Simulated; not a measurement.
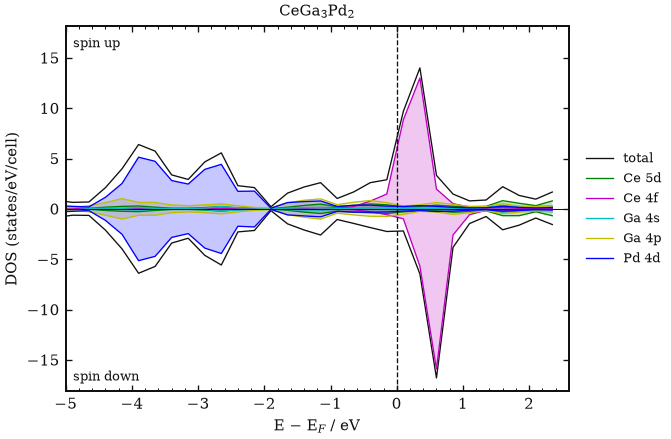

Density of states. Energies are counted from the Fermi level. The partial curves are projected on Löwdin-orthogonalised atomic shells. Spin-down states are drawn negative.

The material is CeGa₃Pd₂, space group P1 (No. 1), 6 atoms in the cell, a distorted cell; a = 5.44 Å, b = 5.53 Å, c = 4.34 Å, α = 92.44°, β = 87.16°, γ = 121.52°.

Method: DFT with PBE, PAW plane waves, spin-polarised, 4×4×4 k mesh, 420 eV cutoff, Fermi-Dirac smearing of 0.035 eV.

Question: Metal or insulator, and how many states lie at the Fermi level?

Answer: It is a metal. The density of states at the Fermi level isn't well fixed here: it changes fast, and within 0.3 eV it runs from 4.7 to 19 per eV and cell.

Question: Is the cell magnetic? Give the net moment.

Answer: The two spin channels differ: the cell has a net moment of 0.5 μB, with spin up in the majority.

Question: Where is the centre of the Ce 4f band?

Answer: Over the range shown, the centre of the Ce 4f weight lies 0.4 eV above the Fermi level, and about 10 % of the shell is filled. The centres of the two spins are 0.3 eV apart (the exchange splitting).

The run may have settled in a state above the lowest, so this need not be the ground state.

The run behind this (6 atoms in its input) took 1.8 min of wall time on one thread (processor not recorded). The program was a development build.
